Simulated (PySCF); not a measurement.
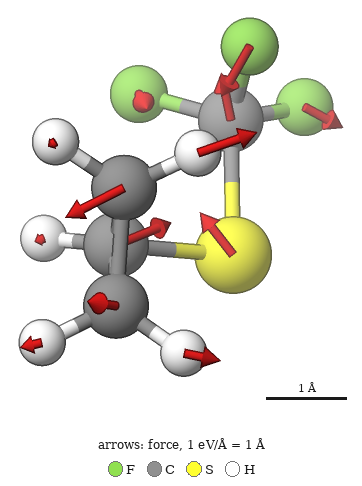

Starting geometry of C₄H₅F₃S with the computed forces as red arrows. A ball-and-stick model, seen from a free direction.

The start comes from GFN2-xTB. Its atoms were then displaced at random by about 0.01 Å.

The calculation used PBE0-D3(BJ)/def2-SVP geometry optimisation, gas phase in PySCF 2.14.0, density-fitted response routines. 

> What follows when this structure is relaxed?

It isn't relaxed: the largest force vector, on a C atom, is 0.97 eV/Å. The final displacements have little in common with the starting forces (cosine between the two patterns 0.27). After 5 geometry steps the energy has fallen by 0.075 eV. An H atom moves most after the best rigid fit: 0.10 Å. Largest moves by element: H 0.10 Å, F 0.09 Å, S 0.08 Å, C 0.04 Å. Some distances before and after: C–S 1.808 → 1.783 Å, C–C 1.481 → 1.504 Å, C–F 1.354 → 1.333 Å, C–H 1.072 → 1.092 Å. Bond angles that change, for instance: C–C–H 120.2° → 117.5°, C–C–H 120.0° → 117.5°, H–C–H 112.0° → 114.6°. The run took 56 s on 1 thread of Intel(R) Xeon(R) Platinum 8488C (shared host).
